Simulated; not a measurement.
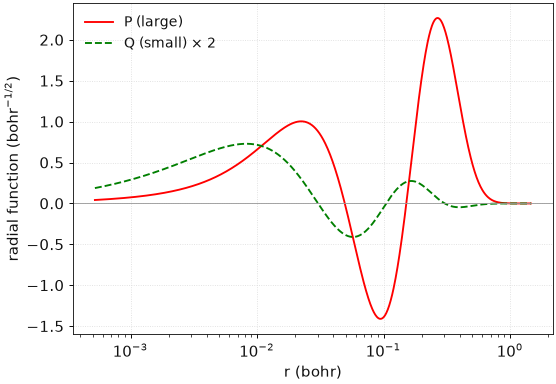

Cm⁵⁶⁺ (Z = 96, 40 electrons); electrons: [Kr] 4d4 (4d3/2: 4). The calculation used the in-house radial solver at this level: Dirac Kohn-Sham, BLYP, spin-unpolarised, spherical densities, finite nucleus.

The plot shows the large and small radial components of one occupied spinor.

**Which spinor (n, l, j) is it?**

It is 4p1/2. The spinor has κ = 1: the large component has l = 1 and 2 radial nodes (r = 0.0493 and 0.151 bohr), the small one has l = 0. The small component carries 0.51 % of the norm; ⟨r⟩ = 0.271 bohr and the eigenvalue is −4102 eV. The nodes of P give n − l − 1 and its extent picks the shell; Q has as many nodes as P for κ < 0 and one more for κ > 0.

Cost: the run behind this took 0.1 s on one thread (processor not recorded).
